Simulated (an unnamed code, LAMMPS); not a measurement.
# Energy and forces of Ni59Al41 (at. %) with crystalline order left by the classical run (68 atoms), part 2 of 2

Aim: energy, forces and density of states of Ni59Al41 (at. %) with crystalline order left by the classical run (68 atoms) at a fixed geometry.

unnamed code; Kohn-Sham DFT, LDA, PAW (set soft_2), plane waves.

The cell: 40 Ni and 28 Al. The quench rate of 100 K/ps far exceeds what a furnace or splat quench reaches. The network of bonds at the start is that of the classical potential that made the cell.

So far. Step 3 (Plane-wave single point): Neighbours are counted within 3.27 Å (Ni-Ni), 3.27 Å (Ni-Al), 3.27 Å (Al-Al).

**3. Plane-wave single point (continued)**

States in the cell by windows of 1 eV, zero at the Fermi level; the larger projections on atomic orbitals stand beside the total:

| from (eV) | to (eV) | total up | total down | Ni d | Al p | Ni s | Al s |
| --- | --- | --- | --- | --- | --- | --- | --- |
| -14 | -11 | 0.0 | 0.0 | 0.0 | 0.0 | 0.0 | 0.0 |
| -11 | -10 | 0.2 | 0.2 | 0.0 | 0.0 | 0.2 | 0.1 |
| -10 | -9 | 2.7 | 2.7 | 0.0 | 1.1 | 2.0 | 2.2 |
| -9 | -8 | 4.3 | 4.3 | 0.2 | 2.9 | 2.2 | 3.4 |
| -8 | -7 | 4.6 | 4.6 | 0.4 | 3.5 | 2.1 | 3.1 |
| -7 | -6 | 7.8 | 7.8 | 1.4 | 6.2 | 2.9 | 4.9 |
| -6 | -5 | 8.4 | 8.4 | 3.1 | 6.7 | 2.9 | 3.9 |
| -5 | -4 | 12.2 | 12.2 | 9.0 | 8.3 | 3.6 | 3.3 |
| -4 | -3 | 28.3 | 28.3 | 37.2 | 11.8 | 4.7 | 2.2 |
| -3 | -2 | 60.6 | 60.6 | 103.9 | 10.8 | 2.6 | 1.3 |
| -2 | -1 | 63.7 | 63.7 | 116.1 | 6.4 | 1.6 | 1.0 |
| -1 | 0 | 49.5 | 49.5 | 87.5 | 6.8 | 1.7 | 1.6 |
| 0 | 1 | 14.2 | 14.2 | 15.7 | 7.7 | 1.9 | 1.9 |
| 1 | 2 | 11.2 | 11.2 | 6.7 | 8.5 | 2.4 | 2.5 |
| 2 | 3 | 10.8 | 10.8 | 4.6 | 7.6 | 3.3 | 3.4 |
| 3 | 4 | 11.3 | 11.3 | 3.5 | 7.6 | 4.1 | 3.8 |
| 4 | 5 | 11.7 | 11.7 | 2.5 | 8.2 | 4.1 | 3.3 |

The curve was stored every 0.10 eV, coarse against its broadening of 0.08 eV, so these counts are rough.

The stored curve holds about 485 of the 804 electrons; the rest, give or take the few that broadening carries across the Fermi level, lie in deeper levels below its range.

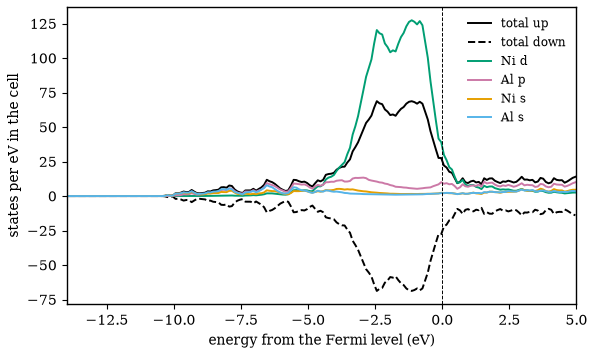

Total and projected density of states, with the broadening of the input. Down spins are drawn downwards.

The levels nearest the highest filled one (over half full), pooled over k-points and spins:

```
level less the highest filled one (eV)  occupation
                               -0.0046       0.526
                               -0.0046       0.526
                               -0.0034       0.519
                               -0.0034       0.519
                                     0         0.5
                                     0         0.5
                                 0.003       0.483
                                 0.003       0.483
                                0.0033       0.481
                                0.0033       0.481
                                0.0043       0.476
                                0.0043       0.476
```

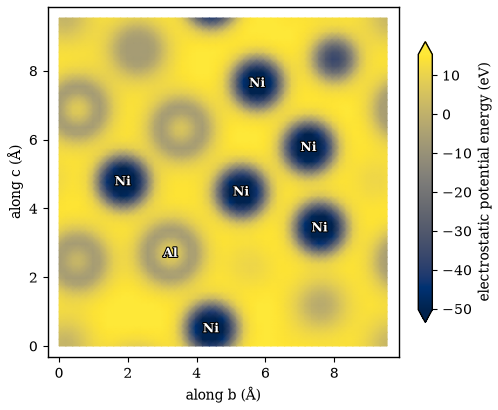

Electrostatic potential energy in the bc plane at fractional x = 0.064, with atoms of Ni and Al within 0.2 Å of it. With pseudopotentials it is smooth inside the atoms' cores, unlike the true potential. The map starts off the cell's origin, so that atoms lie inside it.

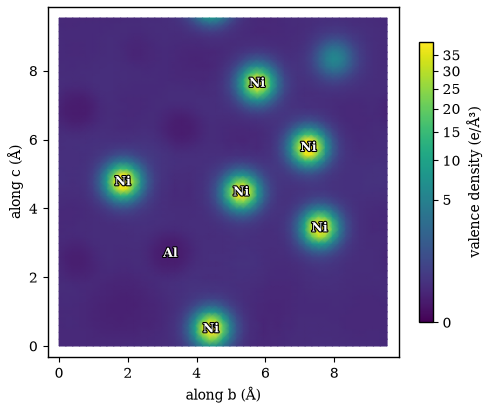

Valence density in the bc plane at fractional x = 0.064, with atoms of Ni and Al within 0.2 Å of it. It is the smooth field of the valence electrons, not physical close to the nuclei. The map starts off the cell's origin, so that atoms lie inside it. The colour scale is stretched toward low values.

Within 0.4 eV of the Fermi level the largest share is Ni d (75 % of the projected weight).

**4. Local order**

Bonds and neighbours are counted at the geometry of the runs.

Density 5.94 g/cm³, 12.75 Å³ an atom.

g(r), total and by pair (bins of 0.2 Å):

```csv
r (Å),total,Ni-Ni,Ni-Al,Al-Al
2.20,0.03,0.00,0.06,0.00
2.40,2.72,2.87,3.46,0.29
2.60,3.98,3.55,4.85,2.36
2.80,1.35,1.16,1.11,2.47
3.00,0.57,0.34,0.45,1.39
3.20,0.38,0.38,0.36,0.44
3.40,0.35,0.33,0.35,0.38
3.60,0.43,0.49,0.42,0.33
3.80,0.62,0.59,0.53,0.92
4.00,0.72,0.99,0.52,0.77
4.20,1.43,1.69,1.27,1.35
4.40,1.48,1.41,1.52,1.50
4.60,1.23,0.92,1.50,1.13
```

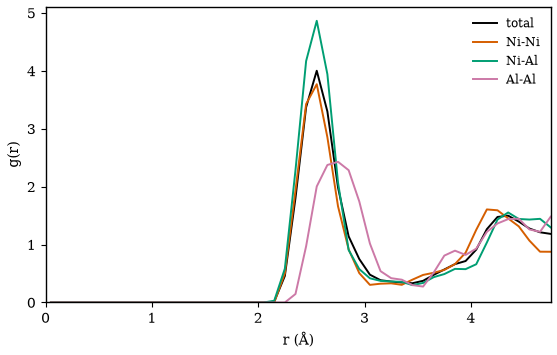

Pair distribution functions, lightly smoothed.

Neighbours by pair of elements; one cutoff, the widest of the pairs' first minima of g(r), serves all pairs of this metal:

```csv
pair A-B,cutoff (Å),bonds,mean length (Å),spread (Å),shortest (Å),B about A,A about B
Ni-Ni,3.27,131,2.63,0.218,2.32,6.55,6.55
Ni-Al,3.27,222,2.61,0.193,2.30,5.55,7.93
Al-Al,3.27,60,2.79,0.184,2.44,4.29,4.29
```

How many atoms have how many bonded neighbours:

```
element  mean  10  11  12  13  14
     Al  12.2   1   5   9  13   0
     Ni  12.1   1  10  16  10   3
```

Bond length by coordination (bonds to H left out):

```csv
element,coordination,atoms,mean bond length (Å)
Al,10,1,2.66
Al,11,5,2.62
Al,12,9,2.66
Al,13,13,2.71
Ni,10,1,2.55
Ni,11,10,2.59
Ni,12,16,2.60
Ni,13,10,2.66
Ni,14,3,2.74
```

First main peaks of g(r), for some of the pairs, lie near 2.5 Å (Ni-Ni), 2.5 Å (Ni-Al) and 2.8 Å (Al-Al). By these cutoffs 46 % of Al atoms have 13 and 40 % of Ni atoms have 12 bonded neighbours.

A closer look about Al61, which bears the longest force: 14 atoms, nearest first, numbered in the order of the input, with positions taken from that point.

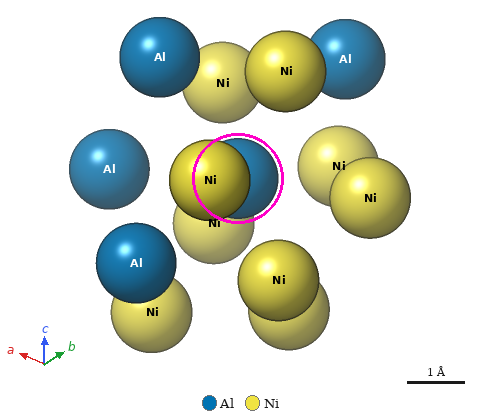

The atoms of the table, within 3.0 Å (arrows a, b, c point along x, y, z); some may hide others; the central atom is ringed.

| atom | x | y | z | distance (Å) | bonds | Fx | Fy | Fz (eV/Å) |
| --- | --- | --- | --- | --- | --- | --- | --- | --- |
| Al61 | 0.00 | 0.00 | 0.00 | 0.00 | 13 | -1.71 | 0.70 | -0.17 |
| Ni4 | -1.75 | 1.55 | -0.41 | 2.37 | 12 | -0.53 | -0.21 | 0.41 |
| Ni37 | -0.38 | 0.74 | -2.29 | 2.43 | 12 | -0.09 | 0.31 | -0.12 |
| Al54 | 1.25 | -2.09 | 0.64 | 2.52 | 11 | 0.06 | -0.01 | 0.05 |
| Ni24 | -0.20 | -0.77 | 2.41 | 2.54 | 11 | 0.80 | 0.27 | -0.58 |
| Al58 | 2.06 | 0.28 | 1.55 | 2.59 | 10 | 0.38 | -0.14 | -0.98 |
| Al50 | 1.49 | -0.95 | -1.91 | 2.60 | 12 | 0.78 | 0.15 | -1.23 |
| Ni13 | 0.84 | 2.33 | 0.81 | 2.61 | 13 | 0.12 | 0.17 | 0.52 |
| Ni12 | -2.01 | -1.00 | -1.44 | 2.67 | 13 | -0.10 | 0.28 | -0.31 |
| Ni22 | -1.30 | -2.31 | 0.65 | 2.73 | 13 | -0.12 | -0.20 | 0.32 |
| Ni21 | -2.43 | -0.23 | 1.32 | 2.77 | 13 | 0.04 | -0.11 | -0.20 |
| Ni2 | 1.85 | 1.54 | -1.48 | 2.82 | 14 | 0.04 | 0.28 | 0.11 |
| Al62 | -1.09 | 1.57 | 2.18 | 2.90 | 12 | -0.40 | 0.58 | -0.66 |
| Ni23 | -0.19 | -2.61 | -1.49 | 3.01 | 12 | 0.47 | -0.08 | 0.32 |

The column of bonds counts only the pairs Ni-Ni within 3.27 Å, Ni-Al within 3.27 Å, Al-Al within 3.27 Å; other neighbours, such as metal atoms beside each other in a compound, aren't counted, and periodic images can show an atom twice.

**5. What came out**

| Quantity | Value |
| --- | --- |
| free energy per atom | -3607.5810 eV/atom |
| pressure | -12.06 GPa |
| r.m.s. force component | 0.4799 eV/Å |
| wall time of the 1 DFT run | 4.1 min |

94 levels are partly filled, by over 2 % (on the run's k-points), as in a metal. With the cutoffs above, 46 % of Al atoms have 13 and 40 % of Ni atoms have 12 bonded neighbours.

Caveats: In the spin-polarised runs the search for a state of lower energy was switched off. The force components of 0.48 eV/Å r.m.s. reflect the temperature of the frame as well as the gap between the generating potential and DFT. The run was spin polarised, started with 40 parallel moments, ending at 0.0 μB in the cell; the starting moments vanished. The classical run held zero pressure, yet DFT finds -12 GPa in this frame, which points to a density or bond lengths far off those of this functional.

Wall times of the underlying runs (Al7Ni10, 68 atoms), on shared hosts:

| program | run | level | k-mesh | cutoff | hardware | wall time |
| --- | --- | --- | --- | --- | --- | --- |
| unnamed code | SCF and DOS | LDA, spin-polarised | 2×2×2 | 420 eV | 8 threads of Intel Xeon Platinum 8488C (Sapphire Rapids) | 4.1 min |

[Logs are printed without paths, hosts, clocks, repeated set-up lines and the standing remarks that a program may print on its own settings, such as how far it seeks lower states.]

[Hosts, paths, dates, database ids (printed as entryN), source tags and the programs' standing remarks are cut or masked in the printed files.]
